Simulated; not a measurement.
**Si2H6O: molecular dynamics (part 1 of 4)**

System: Si2H6O.
Method: RKS PBE0-D4/cc-pVDZ.

It belongs to a series of runs on one base structure; here: dynamics from the highest image of the converged band.

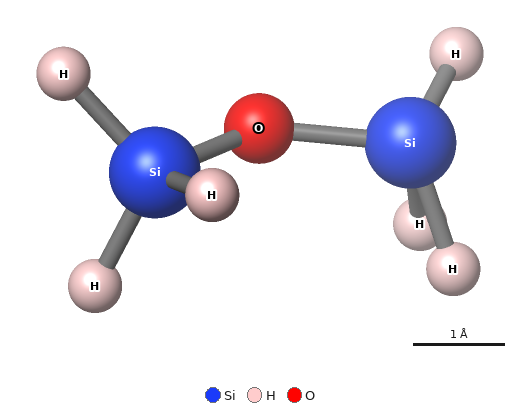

*The starting structure (ball-and-stick view, seen at a tilt).*

Bond lengths as drawn: H–Si 1.49 to 1.70 Å and O–Si 1.68 to 1.69 Å.

Results in brief

| quantity | value |
| --- | --- |
| outcome | finished |
| mean temperature over the second half | 1371 K |
| trajectory | 200 steps, 100 fs |
| ensemble | nve |
| temperature in the input | 100.0 K |
| time step | 0.5 fs |
| potential energy (last step) | −17890.3436 eV |
| mean-field energy (last step) | −17890.2007 eV |
| largest force (length of the vector) (last step) | 3.276 eV/Å |
| hardware | 1 thread of Arm Neoverse V1, 24 GiB of memory available, shared host |
| wall time | 11 min |
| peak memory | 0.15 GiB |

Remarks

So short a trajectory is not equilibrated.

Input file
```yaml
crystal:
  periodic: [false, false, false]
  atoms:
    - { symbol: Si, position_ang: [-0.115881, 0.174235, 0.598809] }
    - { symbol: H, position_ang: [1.333478, -0.223427, 0.870552] }
    - { symbol: H, position_ang: [1.300135, 0.012882, -0.33348] }
    - { symbol: H, position_ang: [-0.138749, 1.367689, -0.301939] }
    - { symbol: O, position_ang: [-1.059455, -1.049498, -0.083945] }
    - { symbol: Si, position_ang: [-1.760961, -2.467057, 0.493628] }
    - { symbol: H, position_ang: [-1.925673, -2.401437, 1.983563] }
    - { symbol: H, position_ang: [-3.095433, -2.611576, -0.164392] }
    - { symbol: H, position_ang: [-0.893561, -3.637111, 0.144505] }
basis:
  gaussian: { orbitals: cc-pVDZ }
hamiltonian:
  xc: pbe0
  dispersion: d4
md:
  timestep: 0.5
  n_steps: 200
  ensemble: nve
  temperature: 100.0
  initial_velocities: maxwell_boltzmann
  seed: 2274
```

Command:
```bash
dft run input.yaml --threads 1 --pin off --max-ram 2048MiB --backend cpu --events-out ev --progress --plain --runs-dir out
```

What the program printed
```
Engine: dft, aarch64-unknown-linux-gnu
Functional definition: PBE0
  parameter a = 0.25
  parameter kappa = 0.804
  parameter beta = 0.06672455060314922
  exchange = (1 - a)*pbe_x(kappa = kappa, mu = beta*pi^2/3) + a*exact_x
  correlation = pbe_c(beta = beta)
865 factors; integrals over basis functions are off by at most 4.3e-4 eV
mean field evaluation 1: about -17885.9612 eV, gradient 4.5e1 eV
mean field evaluation 2: about -17875.3518 eV, gradient 8.6e1 eV
mean field evaluation 4: about -17889.4203 eV, gradient 2.7e0 eV
mean field evaluation 8: about -17889.4744 eV, gradient 3.2e-2 eV
mean field -17889.47442090 eV, -657.4260590468 hartree, gradient 4.3e-5 eV, S^2 0.000000; 0 other end points of the search recorded, 0 dependent functions left out
the calculation of the forces begins
reference -17889.47445060 eV, -657.4260601382 hartree; 21, 21 occupied and 59, 59 virtual orbitals, 865 factors
md step     0: t =     0.00 fs  T =   100.0 K  F+E_penalty+E_count = -17889.61147043 eV  E_kin = 0.090482 eV  conserved = -17889.52098843 eV  (23 SCF iters)
these checks for a lower state are left out or cut short: starts, cluster_reference, orbital_swaps, neighbouring_geometries, increment
865 factors; integrals over basis functions are off by at most 4.4e-4 eV
mean field evaluation 16: about -17889.4726 eV, gradient 2.6e-1 eV
mean field -17889.47283309 eV, -657.4260006959 hartree, gradient 1.0e-5 eV, S^2 0.000000; 0 other end points of the search recorded, 0 dependent functions left out
the calculation of the forces begins
reference -17889.47286279 eV, -657.4260017874 hartree; 21, 21 occupied and 59, 59 virtual orbitals, 865 factors
md step     1: t =     0.50 fs  T =    98.5 K  F+E_penalty+E_count = -17889.61014287 eV  E_kin = 0.089167 eV  conserved = -17889.52097578 eV  (22 SCF iters)
[... from here on the SCF iterations and repeated set-up lines of each step are left out, up to the last step ...]
md step     2: t =     1.00 fs  T =    94.4 K  F+E_penalty+E_count = -17889.60634412 eV  E_kin = 0.085399 eV  conserved = -17889.52094510 eV  (22 SCF iters)
md step     3: t =     1.50 fs  T =    88.0 K  F+E_penalty+E_count = -17889.60055162 eV  E_kin = 0.079650 eV  conserved = -17889.52090186 eV  (22 SCF iters)
md step     4: t =     2.00 fs  T =    80.2 K  F+E_penalty+E_count = -17889.59344480 eV  E_kin = 0.072592 eV  conserved = -17889.52085280 eV  (22 SCF iters)
md step     5: t =     2.50 fs  T =    71.8 K  F+E_penalty+E_count = -17889.58579867 eV  E_kin = 0.064994 eV  conserved = -17889.52080481 eV  (22 SCF iters)
md step     6: t =     3.00 fs  T =    63.7 K  F+E_penalty+E_count = -17889.57837405 eV  E_kin = 0.057610 eV  conserved = -17889.52076401 eV  (22 SCF iters)
md step     7: t =     3.50 fs  T =    56.5 K  F+E_penalty+E_count = -17889.57181926 eV  E_kin = 0.051084 eV  conserved = -17889.52073514 eV  (22 SCF iters)
md step     8: t =     4.00 fs  T =    50.7 K  F+E_penalty+E_count = -17889.56659392 eV  E_kin = 0.045873 eV  conserved = -17889.52072111 eV  (22 SCF iters)
md step     9: t =     4.50 fs  T =    46.6 K  F+E_penalty+E_count = -17889.56292195 eV  E_kin = 0.042199 eV  conserved = -17889.52072279 eV  (21 SCF iters)
md step    10: t =     5.00 fs  T =    44.3 K  F+E_penalty+E_count = -17889.56077752 eV  E_kin = 0.040038 eV  conserved = -17889.52073902 eV  (22 SCF iters)
md step    11: t =     5.50 fs  T =    43.3 K  F+E_penalty+E_count = -17889.55990452 eV  E_kin = 0.039138 eV  conserved = -17889.52076652 eV  (22 SCF iters)
md step    12: t =     6.00 fs  T =    43.2 K  F+E_penalty+E_count = -17889.55986865 eV  E_kin = 0.039068 eV  conserved = -17889.52080042 eV  (22 SCF iters)
md step    13: t =     6.50 fs  T =    43.4 K  F+E_penalty+E_count = -17889.56013647 eV  E_kin = 0.039302 eV  conserved = -17889.52083456 eV  (22 SCF iters)
md step    14: t =     7.00 fs  T =    43.4 K  F+E_penalty+E_count = -17889.56017417 eV  E_kin = 0.039312 eV  conserved = -17889.52086229 eV  (23 SCF iters)
md step    15: t =     7.50 fs  T =    42.7 K  F+E_penalty+E_count = -17889.55955363 eV  E_kin = 0.038676 eV  conserved = -17889.52087734 eV  (23 SCF iters)
md step    16: t =     8.00 fs  T =    41.1 K  F+E_penalty+E_count = -17889.55805051 eV  E_kin = 0.037175 eV  conserved = -17889.52087508 eV  (22 SCF iters)
md step    17: t =     8.50 fs  T =    38.5 K  F+E_penalty+E_count = -17889.55571608 eV  E_kin = 0.034863 eV  conserved = -17889.52085332 eV  (22 SCF iters)
md step    18: t =     9.00 fs  T =    35.5 K  F+E_penalty+E_count = -17889.55290687 eV  E_kin = 0.032093 eV  conserved = -17889.52081398 eV  (22 SCF iters)
md step    19: t =     9.50 fs  T =    32.6 K  F+E_penalty+E_count = -17889.55025718 eV  E_kin = 0.029495 eV  conserved = -17889.52076207 eV  (22 SCF iters)
md step    20: t =    10.00 fs  T =    30.8 K  F+E_penalty+E_count = -17889.54859608 eV  E_kin = 0.027890 eV  conserved = -17889.52070598 eV  (24 SCF iters)
md step    21: t =    10.50 fs  T =    31.1 K  F+E_penalty+E_count = -17889.54881664 eV  E_kin = 0.028162 eV  conserved = -17889.52065504 eV  (22 SCF iters)
md step    22: t =    11.00 fs  T =    34.4 K  F+E_penalty+E_count = -17889.55172601 eV  E_kin = 0.031108 eV  conserved = -17889.52061822 eV  (22 SCF iters)
md step    23: t =    11.50 fs  T =    41.2 K  F+E_penalty+E_count = -17889.55790748 eV  E_kin = 0.037306 eV  conserved = -17889.52060127 eV  (23 SCF iters)
md step    24: t =    12.00 fs  T =    52.0 K  F+E_penalty+E_count = -17889.56763236 eV  E_kin = 0.047027 eV  conserved = -17889.52060516 eV  (22 SCF iters)
md step    25: t =    12.50 fs  T =    66.6 K  F+E_penalty+E_count = -17889.58084576 eV  E_kin = 0.060220 eV  conserved = -17889.52062563 eV  (23 SCF iters)
md step    26: t =    13.00 fs  T =    84.6 K  F+E_penalty+E_count = -17889.59723391 eV  E_kin = 0.076580 eV  conserved = -17889.52065411 eV  (23 SCF iters)
md step    27: t =    13.50 fs  T =   105.7 K  F+E_penalty+E_count = -17889.61635898 eV  E_kin = 0.095679 eV  conserved = -17889.52067952 eV  (23 SCF iters)
md step    28: t =    14.00 fs  T =   129.5 K  F+E_penalty+E_count = -17889.63783189 eV  E_kin = 0.117141 eV  conserved = -17889.52069133 eV  (23 SCF iters)
md step    29: t =    14.50 fs  T =   155.6 K  F+E_penalty+E_count = -17889.66148324 eV  E_kin = 0.140802 eV  conserved = -17889.52068110 eV  (23 SCF iters)
md step    30: t =    15.00 fs  T =   184.4 K  F+E_penalty+E_count = -17889.68749935 eV  E_kin = 0.166855 eV  conserved = -17889.52064438 eV  (25 SCF iters)
md step    31: t =    15.50 fs  T =   216.5 K  F+E_penalty+E_count = -17889.71649732 eV  E_kin = 0.195916 eV  conserved = -17889.52058141 eV  (25 SCF iters)
md step    32: t =    16.00 fs  T =   253.1 K  F+E_penalty+E_count = -17889.74952872 eV  E_kin = 0.229032 eV  conserved = -17889.52049707 eV  (25 SCF iters)
md step    33: t =    16.50 fs  T =   295.8 K  F+E_penalty+E_count = -17889.78801280 eV  E_kin = 0.267613 eV  conserved = -17889.52039944 eV  (25 SCF iters)
md step    34: t =    17.00 fs  T =   346.3 K  F+E_penalty+E_count = -17889.83361385 eV  E_kin = 0.313314 eV  conserved = -17889.52029981 eV  (25 SCF iters)
md step    35: t =    17.50 fs  T =   406.6 K  F+E_penalty+E_count = -17889.88807580 eV  E_kin = 0.367865 eV  conserved = -17889.52021066 eV  (25 SCF iters)
md step    36: t =    18.00 fs  T =   478.4 K  F+E_penalty+E_count = -17889.95303612 eV  E_kin = 0.432891 eV  conserved = -17889.52014475 eV  (25 SCF iters)
md step    37: t =    18.50 fs  T =   563.3 K  F+E_penalty+E_count = -17890.02983727 eV  E_kin = 0.509723 eV  conserved = -17889.52011380 eV  (24 SCF iters, 3 dispersion substeps)
md step    38: t =    19.00 fs  T =   662.3 K  F+E_penalty+E_count = -17890.11935266 eV  E_kin = 0.599226 eV  conserved = -17889.52012712 eV  (24 SCF iters, 3 dispersion substeps)
md step    39: t =    19.50 fs  T =   775.5 K  F+E_penalty+E_count = -17890.22184773 eV  E_kin = 0.701656 eV  conserved = -17889.52019124 eV  (24 SCF iters, 3 dispersion substeps)
md step    40: t =    20.00 fs  T =   902.5 K  F+E_penalty+E_count = -17890.33688632 eV  E_kin = 0.816577 eV  conserved = -17889.52030934 eV  (24 SCF iters, 3 dispersion substeps)
md step    41: t =    20.50 fs  T =  1042.0 K  F+E_penalty+E_count = -17890.46329126 eV  E_kin = 0.942811 eV  conserved = -17889.52048041 eV  (25 SCF iters, 3 dispersion substeps)
md step    42: t =    21.00 fs  T =  1191.9 K  F+E_penalty+E_count = -17890.59916450 eV  E_kin = 1.078465 eV  conserved = -17889.52069943 eV  (24 SCF iters, 3 dispersion substeps)
md step    43: t =    21.50 fs  T =  1349.4 K  F+E_penalty+E_count = -17890.74196560 eV  E_kin = 1.221008 eV  conserved = -17889.52095754 eV  (24 SCF iters, 3 dispersion substeps)
md step    44: t =    22.00 fs  T =  1511.2 K  F+E_penalty+E_count = -17890.88864190 eV  E_kin = 1.367399 eV  conserved = -17889.52124331 eV  (24 SCF iters, 3 dispersion substeps)
md step    45: t =    22.50 fs  T =  1673.5 K  F+E_penalty+E_count = -17891.03579269 eV  E_kin = 1.514249 eV  conserved = -17889.52154351 eV  (24 SCF iters, 3 dispersion substeps)
md step    46: t =    23.00 fs  T =  1832.4 K  F+E_penalty+E_count = -17891.17985184 eV  E_kin = 1.658007 eV  conserved = -17889.52184449 eV  (24 SCF iters, 3 dispersion substeps)
md step    47: t =    23.50 fs  T =  1984.0 K  F+E_penalty+E_count = -17891.31726882 eV  E_kin = 1.795134 eV  conserved = -17889.52213488 eV  (21 SCF iters, 3 dispersion substeps)
md step    48: t =    24.00 fs  T =  2124.5 K  F+E_penalty+E_count = -17891.44465926 eV  E_kin = 1.922253 eV  conserved = -17889.52240585 eV  (21 SCF iters, 3 dispersion substeps)
md step    49: t =    24.50 fs  T =  2250.5 K  F+E_penalty+E_count = -17891.55891913 eV  E_kin = 2.036268 eV  conserved = -17889.52265068 eV  (23 SCF iters, 3 dispersion substeps)
md step    50: t =    25.00 fs  T =  2359.0 K  F+E_penalty+E_count = -17891.65730817 eV  E_kin = 2.134443 eV  conserved = -17889.52286496 eV  (23 SCF iters, 3 dispersion substeps)
md step    51: t =    25.50 fs  T =  2447.4 K  F+E_penalty+E_count = -17891.73750859 eV  E_kin = 2.214465 eV  conserved = -17889.52304396 eV  (23 SCF iters, 3 dispersion substeps)
md step    52: t =    26.00 fs  T =  2513.8 K  F+E_penalty+E_count = -17891.79768240 eV  E_kin = 2.274499 eV  conserved = -17889.52318343 eV  (24 SCF iters, 3 dispersion substeps)
md step    53: t =    26.50 fs  T =  2556.6 K  F+E_penalty+E_count = -17891.83652888 eV  E_kin = 2.313250 eV  conserved = -17889.52327937 eV  (24 SCF iters, 3 dispersion substeps)
md step    54: t =    27.00 fs  T =  2575.1 K  F+E_penalty+E_count = -17891.85333397 eV  E_kin = 2.330005 eV  conserved = -17889.52332934 eV  (23 SCF iters, 3 dispersion substeps)
md step    55: t =    27.50 fs  T =  2569.2 K  F+E_penalty+E_count = -17891.84799396 eV  E_kin = 2.324661 eV  conserved = -17889.52333307 eV  (24 SCF iters, 3 dispersion substeps)
md step    56: t =    28.00 fs  T =  2539.4 K  F+E_penalty+E_count = -17891.82100740 eV  E_kin = 2.297715 eV  conserved = -17889.52329257 eV  (24 SCF iters, 3 dispersion substeps)
md step    57: t =    28.50 fs  T =  2486.9 K  F+E_penalty+E_count = -17891.77343702 eV  E_kin = 2.250225 eV  conserved = -17889.52321156 eV  (24 SCF iters, 3 dispersion substeps)
md step    58: t =    29.00 fs  T =  2413.5 K  F+E_penalty+E_count = -17891.70685328 eV  E_kin = 2.183759 eV  conserved = -17889.52309454 eV  (24 SCF iters, 3 dispersion substeps)
md step    59: t =    29.50 fs  T =  2321.3 K  F+E_penalty+E_count = -17891.62327046 eV  E_kin = 2.100322 eV  conserved = -17889.52294806 eV  (24 SCF iters, 3 dispersion substeps)
md step    60: t =    30.00 fs  T =  2212.9 K  F+E_penalty+E_count = -17891.52507349 eV  E_kin = 2.002295 eV  conserved = -17889.52277817 eV  (23 SCF iters, 3 dispersion substeps)
md step    61: t =    30.50 fs  T =  2091.4 K  F+E_penalty+E_count = -17891.41494920 eV  E_kin = 1.892358 eV  conserved = -17889.52259136 eV  (27 SCF iters, 3 dispersion substeps)
md step    62: t =    31.00 fs  T =  1960.0 K  F+E_penalty+E_count = -17891.29581062 eV  E_kin = 1.773416 eV  conserved = -17889.52239442 eV  (26 SCF iters, 3 dispersion substeps)
md step    63: t =    31.50 fs  T =  1821.9 K  F+E_penalty+E_count = -17891.17070510 eV  E_kin = 1.648512 eV  conserved = -17889.52219331 eV  (24 SCF iters, 3 dispersion substeps)
md step    64: t =    32.00 fs  T =  1680.7 K  F+E_penalty+E_count = -17891.04271570 eV  E_kin = 1.520720 eV  conserved = -17889.52199531 eV  (27 SCF iters, 3 dispersion substeps)
md step    65: t =    32.50 fs  T =  1539.6 K  F+E_penalty+E_count = -17890.91485793 eV  E_kin = 1.393051 eV  conserved = -17889.52180736 eV  (27 SCF iters, 3 dispersion substeps)
md step    66: t =    33.00 fs  T =  1401.8 K  F+E_penalty+E_count = -17890.78998455 eV  E_kin = 1.268349 eV  conserved = -17889.52163599 eV  (27 SCF iters, 3 dispersion substeps)
md step    67: t =    33.50 fs  T =  1270.1 K  F+E_penalty+E_count = -17890.67069781 eV  E_kin = 1.149209 eV  conserved = -17889.52148833 eV  (27 SCF iters, 3 dispersion substeps)
md step    68: t =    34.00 fs  T =  1147.1 K  F+E_penalty+E_count = -17890.55925770 eV  E_kin = 1.037887 eV  conserved = -17889.52137066 eV  (27 SCF iters, 3 dispersion substeps)
md step    69: t =    34.50 fs  T =  1034.7 K  F+E_penalty+E_count = -17890.45749065 eV  E_kin = 0.936204 eV  conserved = -17889.52128705 eV  (27 SCF iters, 3 dispersion substeps)
md step    70: t =    35.00 fs  T =   934.4 K  F+E_penalty+E_count = -17890.36673082 eV  E_kin = 0.845497 eV  conserved = -17889.52123345 eV  (27 SCF iters, 3 dispersion substeps)
md step    71: t =    35.50 fs  T =   847.3 K  F+E_penalty+E_count = -17890.28788154 eV  E_kin = 0.766685 eV  conserved = -17889.52119640 eV  (27 SCF iters, 3 dispersion substeps)
md step    72: t =    36.00 fs  T =   774.2 K  F+E_penalty+E_count = -17890.22165849 eV  E_kin = 0.700509 eV  conserved = -17889.52114941 eV  (27 SCF iters, 3 dispersion substeps)
md step    73: t =    36.50 fs  T =   716.1 K  F+E_penalty+E_count = -17890.16902681 eV  E_kin = 0.647970 eV  conserved = -17889.52105640 eV  (28 SCF iters, 3 dispersion substeps)
md step    74: t =    37.00 fs  T =   675.1 K  F+E_penalty+E_count = -17890.13175269 eV  E_kin = 0.610869 eV  conserved = -17889.52088386 eV  (28 SCF iters, 3 dispersion substeps)
md step    75: t =    37.50 fs  T =   654.6 K  F+E_penalty+E_count = -17890.11288659 eV  E_kin = 0.592270 eV  conserved = -17889.52061685 eV  (24 SCF iters, 3 dispersion substeps)
md step    76: t =    38.00 fs  T =   659.4 K  F+E_penalty+E_count = -17890.11692259 eV  E_kin = 0.596643 eV  conserved = -17889.52027919 eV  (23 SCF iters, 3 dispersion substeps)
md step    77: t =    38.50 fs  T =   695.6 K  F+E_penalty+E_count = -17890.14934949 eV  E_kin = 0.629402 eV  conserved = -17889.51994769 eV  (22 SCF iters, 3 dispersion substeps)
md step    78: t =    39.00 fs  T =   768.9 K  F+E_penalty+E_count = -17890.21541625 eV  E_kin = 0.695672 eV  conserved = -17889.51974460 eV  (23 SCF iters, 3 dispersion substeps)
md step    79: t =    39.50 fs  T =   882.4 K  F+E_penalty+E_count = -17890.31825486 eV  E_kin = 0.798455 eV  conserved = -17889.51979981 eV  (23 SCF iters, 3 dispersion substeps)
md step    80: t =    40.00 fs  T =  1035.3 K  F+E_penalty+E_count = -17890.45694878 eV  E_kin = 0.936758 eV  conserved = -17889.52019064 eV  (22 SCF iters, 3 dispersion substeps)
md step    81: t =    40.50 fs  T =  1220.7 K  F+E_penalty+E_count = -17890.62541652 eV  E_kin = 1.104522 eV  conserved = -17889.52089491 eV  (22 SCF iters, 3 dispersion substeps)
md step    82: t =    41.00 fs  T =  1426.8 K  F+E_penalty+E_count = -17890.81276268 eV  E_kin = 1.290968 eV  conserved = -17889.52179462 eV  (22 SCF iters, 3 dispersion substeps)
md step    83: t =    41.50 fs  T =  1638.2 K  F+E_penalty+E_count = -17891.00504797 eV  E_kin = 1.482321 eV  conserved = -17889.52272664 eV  (22 SCF iters, 3 dispersion substeps)
md step    84: t =    42.00 fs  T =  1839.3 K  F+E_penalty+E_count = -17891.18774971 eV  E_kin = 1.664206 eV  conserved = -17889.52354397 eV  (21 SCF iters, 3 dispersion substeps)
md step    85: t =    42.50 fs  T =  2015.7 K  F+E_penalty+E_count = -17891.34801847 eV  E_kin = 1.823866 eV  conserved = -17889.52415208 eV  (22 SCF iters, 3 dispersion substeps)
md step    86: t =    43.00 fs  T =  2157.0 K  F+E_penalty+E_count = -17891.47618037 eV  E_kin = 1.951670 eV  conserved = -17889.52451065 eV  (22 SCF iters, 3 dispersion substeps)
md step    87: t =    43.50 fs  T =  2256.6 K  F+E_penalty+E_count = -17891.56640290 eV  E_kin = 2.041779 eV  conserved = -17889.52462404 eV  (22 SCF iters, 3 dispersion substeps)
md step    88: t =    44.00 fs  T =  2312.2 K  F+E_penalty+E_count = -17891.61667019 eV  E_kin = 2.092140 eV  conserved = -17889.52453029 eV  (27 SCF iters, 3 dispersion substeps)
md step    89: t =    44.50 fs  T =  2325.3 K  F+E_penalty+E_count = -17891.62827367 eV  E_kin = 2.103994 eV  conserved = -17889.52427974 eV  (27 SCF iters, 3 dispersion substeps)
md step    90: t =    45.00 fs  T =  2300.1 K  F+E_penalty+E_count = -17891.60505985 eV  E_kin = 2.081134 eV  conserved = -17889.52392555 eV  (27 SCF iters, 3 dispersion substeps)
md step    91: t =    45.50 fs  T =  2242.4 K  F+E_penalty+E_count = -17891.55251858 eV  E_kin = 2.029001 eV  conserved = -17889.52351795 eV  (27 SCF iters, 3 dispersion substeps)
md step    92: t =    46.00 fs  T =  2159.2 K  F+E_penalty+E_count = -17891.47678948 eV  E_kin = 1.953697 eV  conserved = -17889.52309224 eV  (27 SCF iters, 3 dispersion substeps)
md step    93: t =    46.50 fs  T =  2057.2 K  F+E_penalty+E_count = -17891.38404196 eV  E_kin = 1.861372 eV  conserved = -17889.52266964 eV  (27 SCF iters, 3 dispersion substeps)
md step    94: t =    47.00 fs  T =  1943.1 K  F+E_penalty+E_count = -17891.28045322 eV  E_kin = 1.758181 eV  conserved = -17889.52227230 eV  (24 SCF iters, 3 dispersion substeps)
md step    95: t =    47.50 fs  T =  1823.7 K  F+E_penalty+E_count = -17891.17207443 eV  E_kin = 1.650153 eV  conserved = -17889.52192167 eV  (24 SCF iters, 3 dispersion substeps)
md step    96: t =    48.00 fs  T =  1705.0 K  F+E_penalty+E_count = -17891.06438454 eV  E_kin = 1.542754 eV  conserved = -17889.52163056 eV  (24 SCF iters, 3 dispersion substeps)
md step    97: t =    48.50 fs  T =  1592.1 K  F+E_penalty+E_count = -17890.96197270 eV  E_kin = 1.440568 eV  conserved = -17889.52140443 eV  (24 SCF iters, 3 dispersion substeps)
md step    98: t =    49.00 fs  T =  1488.9 K  F+E_penalty+E_count = -17890.86841237 eV  E_kin = 1.347168 eV  conserved = -17889.52124437 eV  (24 SCF iters, 3 dispersion substeps)
md step    99: t =    49.50 fs  T =  1398.2 K  F+E_penalty+E_count = -17890.78622573 eV  E_kin = 1.265078 eV  conserved = -17889.52114741 eV  (24 SCF iters, 3 dispersion substeps)
md step   100: t =    50.00 fs  T =  1321.6 K  F+E_penalty+E_count = -17890.71691511 eV  E_kin = 1.195808 eV  conserved = -17889.52110720 eV  (24 SCF iters, 3 dispersion substeps)
```
